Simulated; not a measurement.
# CH$_{9}$AlOSi$_{2}$: what the fields show

The calculation's input:

```
crystal:
  periodic: [false, false, false]
  atoms:
    - { symbol: O, position_ang: [-1.2227, 0.0128, 2.5606] }
    - { symbol: Al, position_ang: [-0.5112, -0.294, 0.9174] }
    - { symbol: Si, position_ang: [1.1857, -1.8863, 0.7231] }
    - { symbol: C, position_ang: [-1.0538, 0.6933, -0.7063] }
    - { symbol: Si, position_ang: [0.3037, 1.616, -1.4659] }
    - { symbol: H, position_ang: [-2.0262, -0.5644, 2.6072] }
    - { symbol: H, position_ang: [2.3785, -1.4778, 1.5842] }
    - { symbol: H, position_ang: [1.6918, -1.9526, -0.672] }
    - { symbol: H, position_ang: [0.7253, -3.1826, 1.2199] }
    - { symbol: H, position_ang: [-1.5144, -0.0446, -1.4199] }
    - { symbol: H, position_ang: [-1.943, 1.3928, -0.4016] }
    - { symbol: H, position_ang: [0.839, 2.5979, -0.4517] }
    - { symbol: H, position_ang: [-0.2081, 2.3666, -2.662] }
    - { symbol: H, position_ang: [1.3425, 0.6936, -1.8042] }
basis:
  gaussian: { orbitals: "6-31G*" }
hamiltonian:
  xc: { name: BHLYP }
relax:
  f_tol: 0.02
  max_steps: 50
output:
  orbitals: {}
```

Command:

```sh
dft run input.yaml --threads 2 --pin off --max-ram 3072MiB --backend cpu --events-out ev --progress --plain --runs-dir out
```

The fields are those of the run's last geometry, not of the input's.

The calculation used an electronic-structure code, RKS BHLYP/6-31G*.

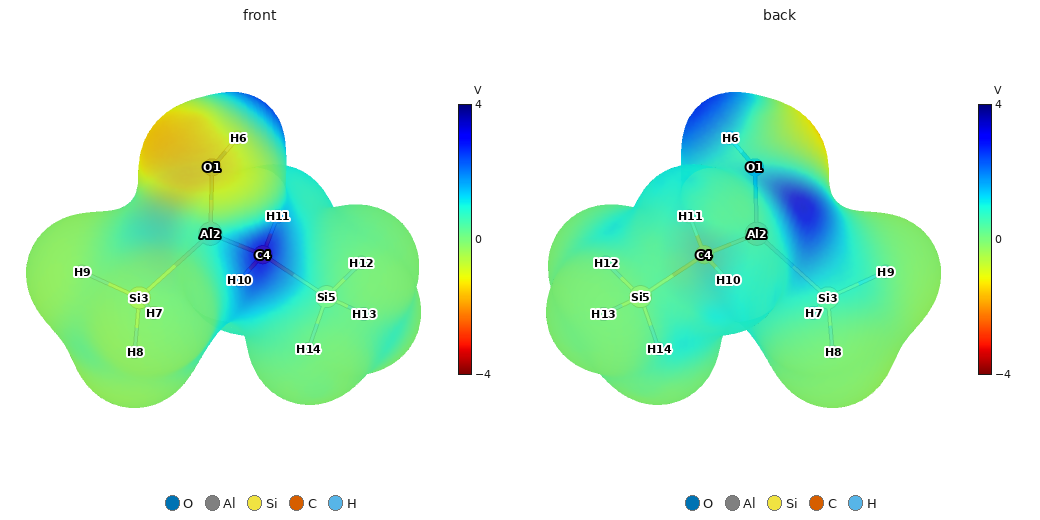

Figure 1. The molecular electrostatic potential painted on the density surface at 0.002 e/bohr³, seen from the front and from behind; the colour scale runs from red (negative) to blue (positive).

> Where is the surface potential most negative and most positive?

The most negative region (about −1.7 V) lies over O1, the most positive (about +3.0 V) over Al2. O1 is a likely acceptor of a hydrogen bond.

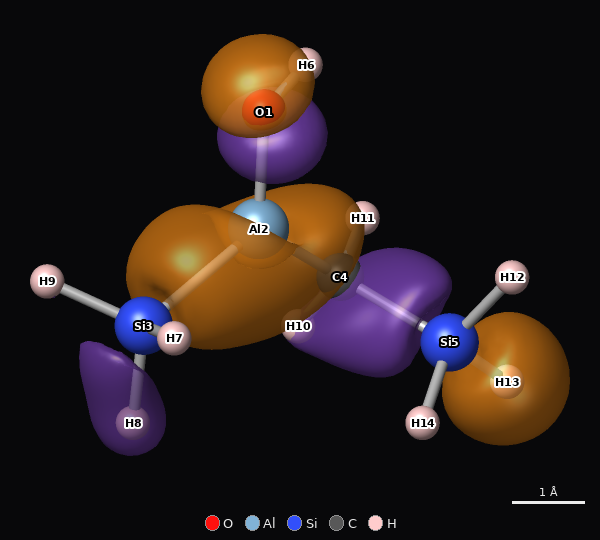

Figure 2. The HOMO−1 at ±0.1 Å⁻³ᐟ² (orange and purple are the two phases), seen at a tilt.

> What is the character of this orbital?

It lies mainly on C4 (about 20 %), Al2 (about 20 %), O1 (about 20 %), Si3 (about 10 %), Si5 (about 10 %) and H13 (about 10 %). Its energy is −9.96 eV.

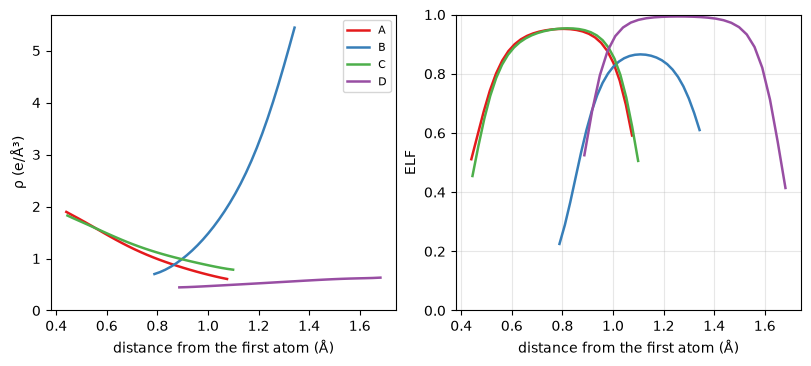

Figure 3. Electron density and ELF along straight lines between neighbouring atoms. The curves leave out the atomic cores.

> Which curve belongs to which contact (Al–O, Al–Si, C–Al and C–Si)? The first atom named is at distance zero.

Curve A: C–Al (1.96 Å): ρ at the midpoint is about 0.72 e/Å³; the ELF peaks at about 0.95 between the atoms (a polar covalent bond). Curve B: Al–O (1.70 Å): ρ is about 0.84 e/Å³ halfway; the ELF peaks at about 0.85 in the valence shell of O, 0.6 Å from its nucleus, and is about 0.45 at the midpoint. Curve C: C–Si (1.87 Å): the density is about 0.94 e/Å³ at the midpoint; the ELF peaks at about 0.95 between the atoms; a shared electron pair. Curve D: Al–Si (2.45 Å): ρ at the midpoint is about 0.53 e/Å³; the ELF peaks at about 1 between the atoms (a covalent bond).

Time and hardware: the BHLYP/6-31G* relaxation behind this (14 atoms in its input) took 58 s of wall time on 2 threads of Intel Xeon Platinum 8581C (Emerald Rapids), with a peak memory of 0.27 GiB. The host was shared, and the program was a development build.
